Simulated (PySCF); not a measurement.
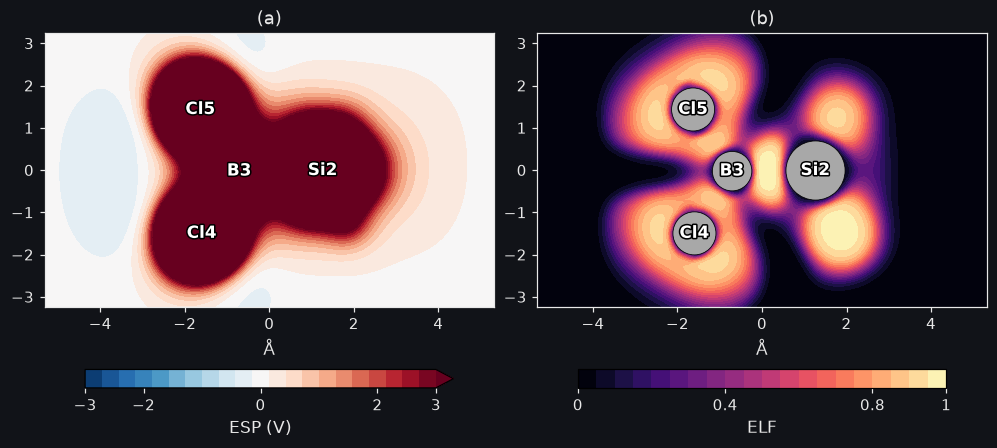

Figure 1: BCl₂H₅Si₂ (SMILES [SiH3][SiH2]B(Cl)Cl). (a) molecular electrostatic potential; (b) ELF on the plane of atoms Si2, B3 and Cl5. Grey discs cover the atomic cores in the ELF map.

Geometry: GFN2-xTB.

All numbers below come from PBE0/pcSseg-1, SCF density, gas phase, non-relativistic (PySCF 2.14.0).

```yaml
atoms:
  - { symbol: Si, position_ang: [1.6393, -0.3476, -0.2760] }
  - { symbol: Si, position_ang: [-0.3447, 0.8565, -0.0970] }
  - { symbol: B, position_ang: [-1.8480, -0.3036, 0.4435] }
  - { symbol: Cl, position_ang: [-2.7932, -1.1576, -0.7225] }
  - { symbol: Cl, position_ang: [-2.1954, -0.6312, 2.1032] }
  - { symbol: H, position_ang: [2.7443, 0.4944, -0.7341] }
  - { symbol: H, position_ang: [2.0462, -0.9272, 1.0065] }
  - { symbol: H, position_ang: [1.5299, -1.4639, -1.2194] }
  - { symbol: H, position_ang: [-0.6178, 1.5222, -1.3793] }
  - { symbol: H, position_ang: [-0.1516, 1.9627, 0.8524] }
```

Question: Interpret the plot.

Answer:
- The section cuts through Si, B and Cl sites.
- B–Cl (1.73 Å): the ELF peaks at about 0.90 between the atoms: a shared but strongly polarised pair.
- Si–B (1.97 Å): the ELF peaks at about 1 between the atoms, as expected for localised, covalent bonding.
- The ELF also peaks beside Cl4 and Cl5, away from the bonds: lone-pair regions.
- Outside the dense part of the molecule the potential is most negative (−0.3 V) near Cl5.

Run time: the PBE0/pcSseg-1 NMR shielding run behind this (10 atoms in its input) took 26 s (wall time) on one thread of Arm Neoverse N1, with a peak memory of 0.68 GiB. The host was shared with other jobs, which can slow a run.
